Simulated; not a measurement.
# From HSE06 to G0W0: LiCl (Fm-3m)

How far does one-shot GW move the HSE06 gap of LiCl (Fm-3m)?

Program: the unnamed code. Level of theory: HSE06, then G0W0 on it, plane waves, PAW. Results are calculated unless marked as measured.

## 1. The starting structure

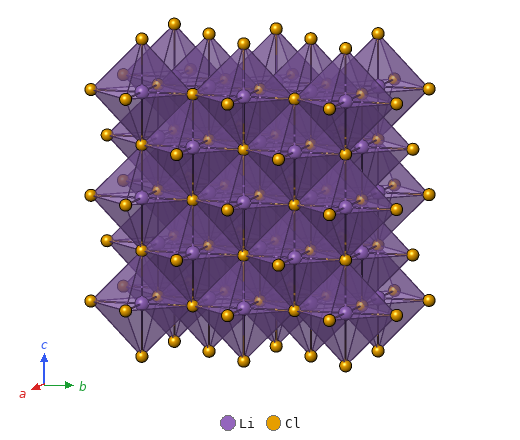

Start, viewed slightly off an axis; lithium purple, chlorine orange. 1×2×2 cells are drawn. This picture shows the conventional cell, with its axes. Some periodic images of atoms are drawn too.

The cell and positions come from the Crystallography Open Database and are kept as given unless a step says otherwise.

The logs state that the PAW files were generated under PBE.

## 2. The starting point: HSE06

HSE06 mixes in a quarter of exact exchange at short range.

This step: DFT, HSE06, plane waves, PAW; PAW set soft_1.

The input, input.yaml:

```yaml
crystal:
  lattice:
    - [0.0, 2.5715, 2.5715]
    - [2.5715, 0.0, 2.5715]
    - [2.5715, 2.5715, 0.0]
  atoms:
    - { symbol: Li, position: [0.0, 0.0, 0.0] }
    - { symbol: Cl, position: [0.5, 0.5, 0.5] }
kpoints:
  mp_grid: { grid: [6, 6, 6] }
  band_path:
    path:
      - [0.0, 0.0, 0.0]
      - [0.5, 0.0, 0.5]
      - [0.625, 0.25, 0.625]
      - [0.375, 0.375, 0.75]
      - [0.5, 0.5, 0.5]
      - [0.5, 0.25, 0.75]
      - [0.075, 0.075, 0.15]
    npoints: 1
hamiltonian:
  xc: hse06
  pseudopotentials: { kind: paw, paw: { folder: soft_1 } }
scf:
  occupations: { method: fixed }
  n_extra_bands: 4
output:
  eigenvalues: true
```

Started as:

```
dft run input.yaml --threads 24 --pin off --max-ram 82944MiB --backend cuda --events-out ev --progress --plain --runs-dir out --devices 1 --max-vram 78GiB
```

Numbers of over 12 decimals in the logs are rounded to 6 here.

The log of the run:

```text
scf.n_extra_bands = 4 over 5 filled bands (N_el = 10.0): the run solves 9 bands
GPUs: using 1 of 1 available (devices: 1).
Engine: dft, aarch64-unknown-linux-gnu
Pseudopotentials: kind: paw
Pseudopotential: Li, paw, valence charge 3, recommended cutoff 420 eV (normal), soft_1/Li.paw
Pseudopotential: Cl, paw, valence charge 7, recommended cutoff 420 eV (normal), soft_1/Cl.paw
Functional definition: HSE06
  parameter a = 0.25
  parameter omega = 0.11/bohr
  exchange = pbe_x - a*pbe_x_sr(omega) + a*exact_x_sr(omega)
  correlation = pbe_c
davidson cushion auto → on  (no smearing: the cushion is to keep the highest requested band from converging to the state above it; pin scf.eigensolver.cushion to override)
device memory: the entry about to start is reckoned to put 0.4 GiB on a device that reports 182.5 GiB free (of which the cap on the GPU budget leaves the run 78.0 GiB)
GPU FFT provider: cuFFT
GPU libraries: cuBLAS 13.8.1, cuFFT 12.4.0, cuSOLVER 12.3.2
GPU matrix products: emulated (plane waves: as basis.precision tells), large ones in fixed point in workspaces of 1.00 GiB
Crystal: 2 atoms, lattice volume = 34.009 Å³
Basis set: ecut = 420 eV, 645 PW (Γ)
Bands: 9, of which v1, the nominal top of the filled ones, is band 5 counted from 1 (4 counted from 0)
Symmetry: 48 space group operations
Space group: Fm-3m (ITA 225), of the structure as read, at distance tolerance 3.2e-5 Å
k-points: 16 of 216
Non-local potential: Li, projectors of the file, l = 0: 3, l = 1: 2, l = 2: 1
Non-local potential: Cl, projectors of the file, l = 0: 2, l = 1: 2, l = 2: 1
PAW form: soft (Blöchl's): semilocal exchange-correlation on the pseudo side does not see the compensation charge
PAW frozen core: Cl, regenerated for the run's functional, and the local potential with it (the file was generated under x = pbe(κ = 0.804, μ = 0.219515), c = pbe(β = 0.066725))
PAW one-centre angular grid: Li, 110 points (default); XC on 160 Gauss nodes
PAW one-centre angular grid: Cl, 110 points (default); XC on 64 Gauss nodes
Initial density: superposition of atomic densities (chi_scale 0.1, normalization cell, long waves kept (reshape's long-wave potential 0.00 eV rms))
Initial wavefunctions: pseudopotential atomic-orbital guess
GPU buffer pool allocated for 15625 grid points (all kernels)
GPU transforms: local potential and band sums: pruned to the plane-wave sphere, on 25×25×25
Functional: x = pbe(κ = 0.804, μ = 0.219515), c = pbe(β = 0.066725), warm-up for x = pbe(κ = 0.804, μ = 0.219515) + 0.25 (exact − pbe) at short range (hse, ω = 0.207870 Å⁻¹), c = pbe(β = 0.066725); HSE06 as pw.x's `hse` composes it (authors' and Libxc's form: `xc: wpbeh`)
SCF iter   1: F=—  HF=-1287.807756 eV  |F-HF|=—  |Δ(HF+E_count)|=         —  Δρ=2.86e-2  dr2=1.95e-1  ethr=1.00e-1  ⟨swp⟩=5.8  Hψ=564  notcnv=0
preconditioner: auto → none  [insulator: Δε(μ)=5.851 eV  Ē_g=13.750 eV  n_scr=8 (ndim 8)  ℏωp=18.0 eV  f_vac=0.000]
SCF iter   2: F=—  HF=-1287.824300 eV  |F-HF|=—  |Δ(HF+E_count)|=   1.65e-2  Δρ=1.36e-2  dr2=4.24e-2  ethr=1.95e-3  ⟨swp⟩=3.7  Hψ=428  notcnv=0
iter 3 solved again at ethr=2.60e-5 eV; its pass at ethr=4.24e-4 eV (dr2=2.60e-3 eV) is discarded
SCF iter   3: F=-1287.832640 eV  HF=-1287.834007 eV  |F-HF|=1.37e-3  |Δ(HF+E_count)|=   9.71e-3  Δρ=2.95e-3  dr2=2.62e-3  ethr=2.60e-5  ⟨swp⟩=2.2  Hψ=781  notcnv=0
SCF 1 stopped early in 3 iterations: F = -1287.832640 eV  dr2 = 2.62e-3
  greatest PAW one-centre occupation: 0.999 electrons in one spin orbital (limit 2), on the Li atom at site 0 (counted from 0), in its partial waves of l = 0
device memory: the entry about to start is reckoned to put 1.1 GiB on a device that reports 182.4 GiB free (of which the cap on the GPU budget leaves the run 78.0 GiB)
GPU FFT provider: cuFFT
GPU libraries: cuBLAS 13.8.1, cuFFT 12.4.0, cuSOLVER 12.3.2
GPU matrix products: emulated (plane waves: as basis.precision tells), large ones in fixed point in workspaces of 1.00 GiB
Initial density: handed on by an earlier stage of this run
Initial wavefunctions: those handed on with the density
GPU buffer pool allocated for 15625 grid points (all kernels)
GPU transforms: local potential and band sums: pruned to the plane-wave sphere, on 25×25×25
Functional: x = pbe(κ = 0.804, μ = 0.219515) + 0.25 (exact − pbe) at short range (hse, ω = 0.207870 Å⁻¹), c = pbe(β = 0.066725); HSE06 as pw.x's `hse` composes it (authors' and Libxc's form: `xc: wpbeh`)
Exchange kernel: α = 0.2500, screened, ω = 0.2079 Å⁻¹, Wigner–Seitz truncation, v(0) = 1045.8599 eV·Å³, q-mesh 6×6×6, nearest image of the exchange supercell L = 21.82 Å, pair-density grid 15×15×15, without the augmentation charges, whose exchange is taken in its separable form by FFT convolution over the k-point mesh (sized by the pseudopotential files, 20×20×20 at the most), smooth part of the exact exchange by density-matrix convolution in up to 1.65 GiB of GPU memory as planned if the GPU has room (build and FFT work areas not counted)
Frozen-core exchange: fock
SCF iter   1: F=—  HF=-1288.688618 eV  |F-HF|=—  |Δ(HF+E_count)|=         —  Δρ=5.15e-3  dr2=5.45e-3  ethr=2.62e-4  ⟨swp⟩=4.0  Hψ=553  notcnv=0
preconditioner: auto → none  [insulator: Δε(μ)=7.582 eV  Ē_g=15.930 eV  n_scr=8 (ndim 8)  ℏωp=18.0 eV  f_vac=0.000]
SCF iter   2: F=—  HF=-1288.688098 eV  |F-HF|=—  |Δ(HF+E_count)|=   5.20e-4  Δρ=1.71e-3  dr2=8.03e-4  ethr=4.96e-5  ⟨swp⟩=3.1  Hψ=409  notcnv=0
SCF iter   3: F=—  HF=-1288.689444 eV  |F-HF|=—  |Δ(HF+E_count)|=   1.35e-3  Δρ=4.94e-4  dr2=9.39e-5  ethr=6.24e-6  ⟨swp⟩=2.8  Hψ=371  notcnv=0
SCF iter   4: F=—  HF=-1288.689439 eV  |F-HF|=—  |Δ(HF+E_count)|=   4.06e-6  Δρ=1.64e-4  dr2=6.44e-6  ethr=7.94e-7  ⟨swp⟩=3.0  Hψ=419  notcnv=0
SCF iter   5: F=-1288.689452 eV  HF=-1288.689452 eV  |F-HF|=2.55e-7  |Δ(HF+E_count)|=   1.25e-5  Δρ=3.43e-5  dr2=8.16e-7  ethr=5.03e-8  ⟨swp⟩=3.2  Hψ=448  notcnv=0
SCF 2 stopped early in 5 iterations: F = -1288.689452 eV  dr2 = 8.16e-7
hybrid outer 1: dexx = +1.580e-3 eV, tail = 3.87e-6 eV
GPU FFT provider: cuFFT
GPU libraries: cuBLAS 13.8.1, cuFFT 12.4.0, cuSOLVER 12.3.2
GPU matrix products: emulated (plane waves: as basis.precision tells), large ones in fixed point in workspaces of 1.00 GiB
GPU buffer pool allocated for 15625 grid points (all kernels)
GPU transforms: local potential and band sums: pruned to the plane-wave sphere, on 25×25×25
Exchange kernel: α = 0.2500, screened, ω = 0.2079 Å⁻¹, Wigner–Seitz truncation, v(0) = 1045.8599 eV·Å³, q-mesh 6×6×6, nearest image of the exchange supercell L = 21.82 Å, pair-density grid 15×15×15, without the augmentation charges, whose exchange is taken in its separable form by FFT convolution over the k-point mesh (sized by the pseudopotential files, 20×20×20 at the most), smooth part of the exact exchange by density-matrix convolution in up to 1.65 GiB of GPU memory as planned if the GPU has room (build and FFT work areas not counted)
Frozen-core exchange: fock
SCF iter   1: F=—  HF=-1288.689472 eV  |F-HF|=—  |Δ(HF+E_count)|=         —  Δρ=2.03e-5  dr2=1.29e-7  ethr=1.94e-7  ⟨swp⟩=2.0  Hψ=352  notcnv=0
preconditioner: auto → none  [insulator: Δε(μ)=7.677 eV  Ē_g=15.989 eV  n_scr=8 (ndim 8)  ℏωp=18.0 eV  f_vac=0.000]
iter 2 solved again at ethr=2.18e-11 eV; its pass at ethr=1.28e-9 eV (dr2=2.18e-9 eV) is discarded
SCF iter   2: F=-1288.689472 eV  HF=-1288.689472 eV  |F-HF|=1.90e-9  |Δ(HF+E_count)|=   7.99e-9  Δρ=5.51e-6  dr2=4.23e-9  ethr=2.18e-11  ⟨swp⟩=2.6  Hψ=845  notcnv=0
SCF 3 converged in 2 iterations: F = -1288.689472 eV  dr2 = 4.23e-9
hybrid outer 2: dexx = +1.779e-8 eV, tail = 9.15e-9 eV, Δε = 1.73e-3 eV (about 1.23e-4 eV left of the loop's levels)
device memory: the entry about to start is reckoned to put 0.3 GiB on a device that reports 181.8 GiB free (of which the cap on the GPU budget leaves the run 78.0 GiB)
NSCF: frozen V_eff on 7 k-points
hybrid SCF converged: 2 outer / 7 inner (+3 warm-up), last move |dexx| = 1.78e-8 eV, tail = 9.15e-9 eV
Stability not checked: this state was not tested for a lower state beside it, because the functional holds exact exchange (a hybrid, or Hartree-Fock), whose exchange loop this test does not read (fock_operator; see scf.lower_state_search)
Free energy (F): -1288.689472 eV
Frozen-core exchange: fock
Harris-Foulkes:  -1288.689472 eV  (|F-HF|=1.90e-9)
Internal energy: -1288.689472 eV  (E = F + TS)
E sigma→0 (E₀):  -1288.689472 eV
Fermi energy:    0.659798 eV
--- Per-component energies (eV) ---
  E_band       = -122.095619
  E_kinetic    = 169.938706
  E_local      = -328.860056  (includes V_loc(G=0)·N_el)
  E_nonlocal   = 11.346391
  E_hartree    = 96.758200
  E_xc         = -94.462677
  E_vxc        = -103.476128  (∫ρ·V_xc dr)
  E_exx        = -26.836808  (= α·E_x^exact, valence–valence)
  E_paw        = -680.118211  (= ΣΔE_a)
  E_vpaw       = -10.887697  (= ΣTr[D̂ρ^β])
  E_aug_tail   = 0.000364  (compensation charges beyond the density's cutoff)
  E_ewald      = -436.344230
  E_core_change = -0.111150  (= ΣΔE_core)
  E_smearing   = -0.000000  (= −TS)
  E_closure    = 0.000000  (closes the sum)
  Σ components = -1288.689472   (vs F -1288.689472, Δ=2.27e-13)
--- Band table (eV; the first three rows and the last of 16) ---
  k-point 0: bands = ["-45.6221", "-13.9704", "0.6598", "0.6598", "0.6598", "8.3366", "14.0201", "14.0201", "14.0201"]
  k-point 1: bands = ["-45.6214", "-13.8303", "-0.2436", "0.5850", "0.5850", "9.0514", "13.0054", "13.6475", "13.6475"]
  k-point 2: bands = ["-45.6200", "-13.5260", "-1.7078", "0.4459", "0.4459", "9.0888", "12.1737", "12.1737", "13.9116"]
  k-point 15: bands = ["-45.6180", "-13.1062", "-2.0179", "-1.0871", "-0.4788", "10.8018", "11.4397", "13.5443", "13.6269"]
```

It took 2.6 s on 1 × NVIDIA GB200 (shared by 2 runs) with 24 threads of Arm Neoverse V2, shared host; peak memory 1.2 GiB; 9.7 s of CPU time.

In the SCF lines HF is the Harris–Foulkes energy and dr2 the Hartree energy of the density residual, in eV; the loop may stop once dr2 is under the threshold and the program's other checks hold. Hψ counts applications of the Hamiltonian.

Numbers from this step:

```
gap                     : 7.675 eV
valence top at          : k = (0.075, 0.075, 0.150)
conduction bottom at    : Γ
least direct gap        : 7.677 eV
exact-exchange fraction : 0.25
```

Over mesh and listed points the gap is 7.675 eV, from k = (0.075, 0.075, 0.150) to k = Γ. The least direct gap found is 7.677 eV, at k = Γ. On the 6×6×6 mesh alone the same run gives 7.677 eV, so that mesh misses an edge of HSE06: 7.677 − 7.675 = +0.002 eV.

[end of part 1 of 2]

[Paths, hosts, dates, memory and timing lines, banners, echoed tables and standing remarks are left out of the program output.]

[Logs are printed without paths, hosts, clocks, repeated set-up lines and the standing remarks that a program may print on its own settings, such as how far it seeks lower states.]

[Runs of the session that timed out or met a known fault of the program may be left out.]

[Cells called generated may have been cut or substituted from an entry of the Crystallography Open Database or the Materials Project.]

[Hosts, paths, dates, database ids (printed as entryN), source tags and the programs' standing remarks are cut or masked in the printed files.]

[Where an RPA ε∞ is given, it is that of the G0W0 mesh and is not shown converged in it. Names of k-points follow the symmetry that the program found, which can be lower than the space group named. Band edges on a path are those of the sampled points; other points can move an edge, and change direct to indirect where valleys lie close.]

[Hybrid gaps are those of their k-mesh and are not shown converged in it.]
